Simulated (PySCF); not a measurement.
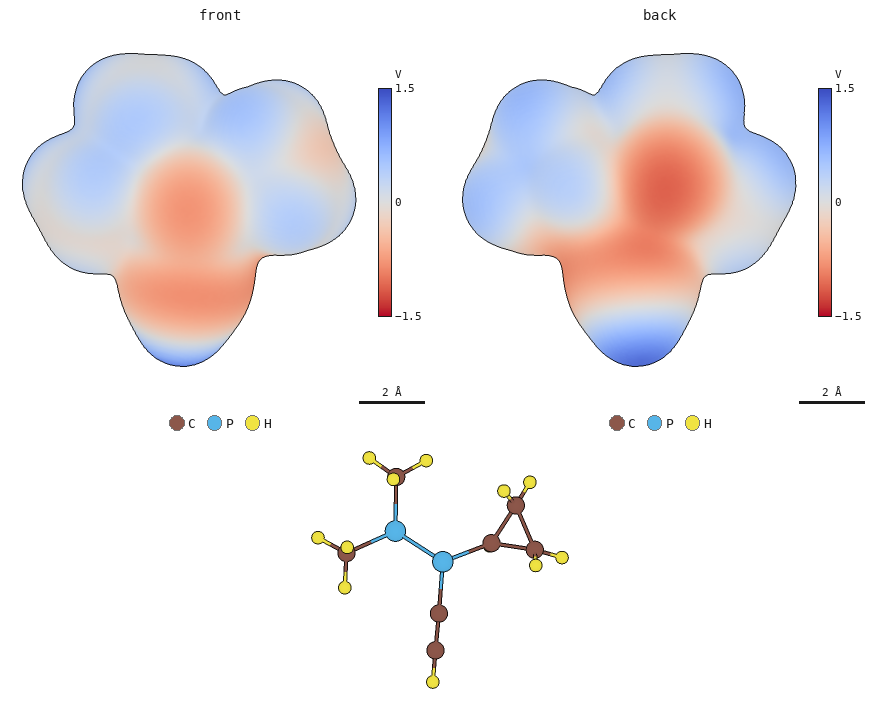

C₇H₁₂P₂ (SMILES C#CP(C1CC1)P(C)C). The electrostatic potential painted on the density surface at 0.001 e/bohr³, seen from the front and from behind; red is negative and blue positive. The bare structure is drawn below in the same view.

Geometry: GFN2-xTB.

Method: PySCF, PBE0/pcSseg-1, SCF density, gas phase, non-relativistic.

```yaml
atoms:
  - { symbol: C, position_ang: [-0.6561, 3.1387, -1.1260] }
  - { symbol: C, position_ang: [-0.5026, 2.0898, -0.5569] }
  - { symbol: P, position_ang: [-0.2792, 0.6562, 0.4456] }
  - { symbol: C, position_ang: [-1.4947, -0.4367, -0.4064] }
  - { symbol: C, position_ang: [-1.9750, -1.6544, 0.3313] }
  - { symbol: C, position_ang: [-2.8961, -0.4972, 0.1299] }
  - { symbol: P, position_ang: [1.4981, -0.0670, -0.6252] }
  - { symbol: C, position_ang: [1.8254, -1.5332, 0.4649] }
  - { symbol: C, position_ang: [2.7015, 1.1164, 0.1411] }
  - { symbol: H, position_ang: [-0.7907, 4.0278, -1.6704] }
  - { symbol: H, position_ang: [-1.3643, -0.5170, -1.4813] }
  - { symbol: H, position_ang: [-1.5947, -1.8289, 1.3284] }
  - { symbol: H, position_ang: [-2.1459, -2.5601, -0.2318] }
  - { symbol: H, position_ang: [-3.7069, -0.5962, -0.5764] }
  - { symbol: H, position_ang: [-3.1406, 0.1121, 0.9879] }
  - { symbol: H, position_ang: [1.0847, -2.3035, 0.2579] }
  - { symbol: H, position_ang: [1.7864, -1.2641, 1.5193] }
  - { symbol: H, position_ang: [2.8112, -1.9304, 0.2295] }
  - { symbol: H, position_ang: [3.7107, 0.8312, -0.1517] }
  - { symbol: H, position_ang: [2.4963, 2.1163, -0.2374] }
  - { symbol: H, position_ang: [2.6235, 1.1171, 1.2273] }
```

> Which sites attract a positive test charge, and which a negative one?

A positive charge is drawn to the negative regions and a negative charge to the positive ones. The most negative region (about −1.1 V) lies over P7, the most positive (about +1.2 V) over H10.

> How polar is the molecule by this calculation?

Its dipole moment is 0.69 D.

Time and hardware: the PBE0/pcSseg-1 NMR shielding run behind this (21 atoms in its input) took 2.8 min (wall time) on one thread (processor not recorded).
